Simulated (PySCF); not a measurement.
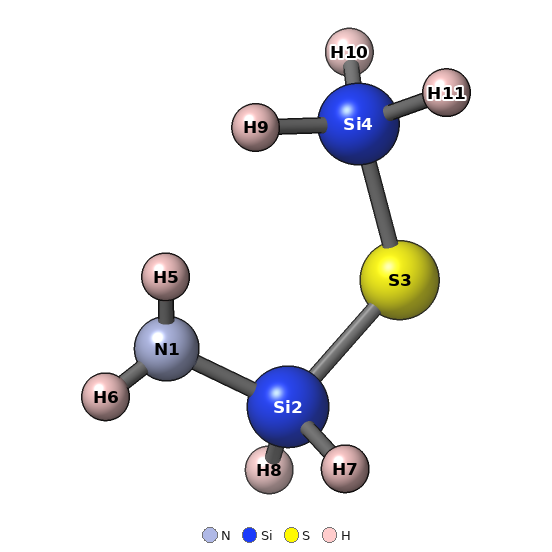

Geometry: an image of a reaction path computed with GFN2-xTB, not a minimum. Electric field gradients from the ground-state density, B3LYP/pcJ-1 (PySCF 2.14.0), non-relativistic apart from any core potentials.

Give the largest field-gradient component, the quadrupole coupling constant and the asymmetry for 14N at N1 (Q = 20.44 mb), 33S at S3 (Q = −67.81 mb), 2H at H5 (Q = 2.86 mb), 2H at H6 (Q = 2.86 mb).

```json
{"atom": "N1", "V_zz (a.u.)": "−0.988", "e²qQ/h (MHz)": "−4.75", "η": "0.29"}
{"atom": "S3", "V_zz (a.u.)": "−1.703", "e²qQ/h (MHz)": "27.1", "η": "0.83"}
{"atom": "H5", "V_zz (a.u.)": "0.411", "e²qQ/h (MHz)": "0.276", "η": "0.19"}
{"atom": "H6", "V_zz (a.u.)": "0.418", "e²qQ/h (MHz)": "0.281", "η": "0.18"}
```

The B3LYP/pcJ-1 indirect spin-spin coupling run behind this (11 atoms in its input) needed 55 s of wall time on one thread (processor not recorded).
